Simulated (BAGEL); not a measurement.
# B3LYP/cc-pVTZ (density fitting with qzvpp-jkfit) run of CHP (methylidynephosphane)

Aim: the energy change on altering one bond length of CHP (methylidynephosphane) at B3LYP/cc-pVTZ (density fitting with qzvpp-jkfit), from 2 runs. 

The calculation is run with BAGEL 1.2.2.

2 further runs of the same task are left out: 2 that didn't finish. Runs told in other sessions of the task aren't counted.

## 1. The molecule

CHP has 3 atoms, charge 0, and is taken as a singlet. As SMILES, `C#P`. The coordinates come from a GFN2-xTB relaxation.

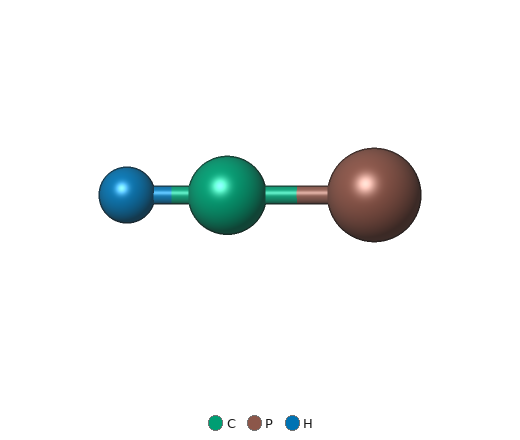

The structure, seen from a chosen angle (carbon teal, phosphorus brown, hydrogen blue).

## 2. The energy at B3LYP/cc-pVTZ (density fitting with qzvpp-jkfit)

The input, job.json:

```json
{ "bagel": [

{
  "title": "molecule",
  "basis": "cc-pvtz.json",
  "df_basis": "qzvpp-jkfit",
  "angstrom": "true",
  "geometry": [
    { "atom": "C", "xyz": [      -0.137100,       0.059840,      -0.066440 ] },
    { "atom": "P", "xyz": [       1.149220,      -0.512680,       0.574210 ] },
    { "atom": "H", "xyz": [      -1.012120,       0.452840,      -0.507770 ] }
  ]
},

{
  "title": "ks",
  "xc_func": "b3lyp"
},

{
  "title": "print",
  "file": "orbitals.molden",
  "orbitals": "true"
}

]}
```

The basis set cc-pVTZ is read from a file made from the Basis Set Exchange's data (not shown).

Run with:

```
$ BAGEL_NUM_THREADS=1 BAGEL job.json > job.out
```

Standard output:

```text
* using 1 threads per process

  ===============================================================
  ===============================================================

  *** Geometry ***

  { "atom" : "C", "xyz" : [     -0.259081,      0.113081,     -0.125553 ] },
  { "atom" : "P", "xyz" : [      2.171711,     -0.968825,      1.085100 ] },
  { "atom" : "H", "xyz" : [     -1.912630,      0.855744,     -0.959546 ] },

  Number of auxiliary basis functions:      221

  Since a DF basis is specified, we compute 2- and 3-index integrals:
    o Being stored without compression. Storage requirement is 0.011 GB

  Number of basis functions:       78
  Number of electrons      :       22

    * METHOD: MOLECULE                             0.03

  *** Kohn-Sham DFT ***

    * Removing 3321 points whose weight is below 1.00e-10
    * Grid points: 41397

  === Nuclear Repulsion ===
    36.8451916375

       - DIIS with orbital gradients will be used.

  === KS iteration (b3lyp / cc-pvtz.json) ===
      0       -356.82620486          0.11256466           0.06
      1       -292.91142329          0.34782201           0.05
      2       -354.54835923          0.09927871           0.05
      3       -369.35123844          0.15092486           0.05
      4       -373.93607363          0.13024649           0.05
      5       -373.18535570          0.12675322           0.05
      6       -373.88014381          0.12303304           0.05
      7       -374.24482138          0.11578715           0.05
      8       -369.28591068          0.13890840           0.05
      9       -379.52689893          0.04365190           0.05
     10       -379.90777018          0.02493829           0.05
     11       -379.96147003          0.01926256           0.05
     12       -380.03119042          0.00720719           0.05
     13       -380.04150570          0.00105832           0.05
     14       -380.04175687          0.00022151           0.05
     15       -380.04176632          0.00002530           0.05
     16       -380.04176645          0.00000272           0.05
     17       -380.04176645          0.00000084           0.05
     18       -380.04176645          0.00000025           0.05
     19       -380.04176645          0.00000003           0.05
     20       -380.04176645          0.00000001           0.05
     21       -380.04176645          0.00000001           0.05
    * SCF iteration converged.

    * Permanent dipole moment:
           (    0.123513,    -0.056708,     0.064232) a.u.

    * METHOD: KS                                   1.22

    * METHOD: PRINT                                0.01

  ===============================================================
```

Wall time 1.4 s (1 thread of AMD EPYC 9B45 (Zen 5), shared host); peak memory 0.17 GiB.

## 3. The distorted shape at the same level

The input, job.json:

```json
{ "bagel" : [

{
  "title" : "molecule",
  "basis" : "cc-pvtz.json",
  "df_basis" : "qzvpp-jkfit",
  "angstrom" : true,
  "geometry" : [
    { "atom" : "C", "xyz" : [      -1.166173,       0.517863,      -0.578968 ] },
    { "atom" : "P", "xyz" : [       1.149220,      -0.512680,       0.574210 ] },
    { "atom" : "H", "xyz" : [      -2.041193,       0.910863,      -1.020298 ] }
  ]
},

{
  "title" : "ks",
  "xc_func" : "b3lyp",
  "charge" : 0
},

{
  "title" : "print",
  "file" : "orbitals.molden",
  "orbitals" : true
}

]}
```

The basis set cc-pVTZ is read from a file made from the Basis Set Exchange's data (not shown).

Run with:

```
$ BAGEL_NUM_THREADS=1 BAGEL job.json > job.out
```

Standard output:

```text
* using 1 threads per process

  ===============================================================
  ===============================================================

  *** Geometry ***

  { "atom" : "C", "xyz" : [     -2.203748,      0.978619,     -1.094091 ] },
  { "atom" : "P", "xyz" : [      2.171711,     -0.968825,      1.085100 ] },
  { "atom" : "H", "xyz" : [     -3.857296,      1.721282,     -1.928084 ] },

  Number of auxiliary basis functions:      221

  Since a DF basis is specified, we compute 2- and 3-index integrals:
    o Being stored without compression. Storage requirement is 0.011 GB

  Number of basis functions:       78
  Number of electrons      :       22

    * METHOD: MOLECULE                             0.03

  *** Kohn-Sham DFT ***

    * Removing 2532 points whose weight is below 1.00e-10
    * Grid points: 42186

  === Nuclear Repulsion ===
    22.1785506262

       - DIIS with orbital gradients will be used.

  === KS iteration (b3lyp / cc-pvtz.json) ===
      0       -349.86937864          0.06057230           0.06
      1       -276.85419915          0.23571716           0.06
      2       -312.97068751          0.07179396           0.05
      3       -269.32861789          0.23931613           0.05
      4       -269.50516794          0.23847342           0.05
      5       -272.05169332          0.22508627           0.05
      6       -272.11495245          0.22439753           0.05
      7       -271.92389127          0.22520949           0.05
      8       -313.05943737          0.07193880           0.05
      9       -272.13132140          0.22403368           0.05
     10       -272.13042313          0.22395326           0.05
     11       -272.11274921          0.22408048           0.05
     12       -271.33423901          0.22823002           0.05
     13       -271.56385817          0.22712641           0.05
     14       -352.49913605          0.06830170           0.05
     15       -367.19279887          0.10683446           0.05
     16       -370.27419603          0.10173463           0.05
     17       -369.44618086          0.10179411           0.05
     18       -369.22669372          0.10342154           0.05
     19       -371.22727848          0.08458999           0.05
     20       -366.45858056          0.07468083           0.05
     21       -376.49890880          0.06550100           0.05
     22       -377.73569955          0.05285662           0.05
     23       -377.41710487          0.05823957           0.05
     24       -377.50110125          0.06627632           0.05
     25       -377.94463408          0.07014240           0.05
     26       -368.25730823          0.07331083           0.05
     27       -377.87301578          0.07130340           0.05
     28       -377.24725715          0.06611344           0.05
     29       -378.59205393          0.05920680           0.05
     30       -378.44375689          0.06822110           0.05
     31       -377.54602004          0.05983192           0.05
     32       -372.13849281          0.10150655           0.05
     33       -377.13206806          0.05980047           0.05
     34       -379.71552230          0.00844093           0.05
     35       -379.35596439          0.03302338           0.05
     36       -379.24425685          0.03652430           0.05
     37       -379.55005728          0.03025582           0.05
     38       -379.72056940          0.00770379           0.05
     39       -379.73220554          0.00335972           0.05
     40       -379.73448915          0.00114622           0.05
     41       -379.73478414          0.00004491           0.05
     42       -379.73478405          0.00005152           0.05
     43       -379.73478464          0.00000296           0.05
     44       -379.73478465          0.00000161           0.05
     45       -379.73478465          0.00000031           0.05
     46       -379.73478465          0.00000018           0.05
     47       -379.73478465          0.00000014           0.05
     48       -379.73478465          0.00000008           0.05
     49       -379.73478465          0.00000002           0.05
     50       -379.73478465          0.00000001           0.05
    * SCF iteration converged.

    * Permanent dipole moment:
           (    0.280303,    -0.126771,     0.142764) a.u.

    * METHOD: KS                                   2.70

    * METHOD: PRINT                                0.01

  ===============================================================
```

It took 2.9 s on 1 thread of AMD EPYC 9B45 (Zen 5), shared host; peak memory 0.18 GiB.

## 4. Outcome

Level: B3LYP/cc-pVTZ (density fitting with qzvpp-jkfit).

```
                                                         quantity          value
                                        first shape: total energy  -380.04177 Eh
                                       first shape: dipole moment         0.38 D
                                         first shape: HOMO energy       -7.82 eV
                                         first shape: LUMO energy       -1.59 eV
                                       first shape: HOMO–LUMO gap        6.23 eV
                                    distorted shape: total energy  -379.73478 Eh
                                   distorted shape: dipole moment         0.86 D
                                     distorted shape: HOMO energy       -6.06 eV
                                     distorted shape: LUMO energy       -4.30 eV
                                   distorted shape: HOMO–LUMO gap        1.76 eV
energy change with the C1–P2 bond stretched from 1.547 to 2.784 Å       8.353 eV
```

One bond (distorted shape) is far stretched, which a spin-restricted single reference describes badly; a broken-symmetry solution may lie lower. With the C1–P2 bond stretched from 1.547 to 2.784 Å the energy rises by 8.35 eV (806 kJ/mol). The first shape isn't relaxed at this level, so the change isn't measured from a minimum. A restricted reference can't describe the breaking bond well at this length.
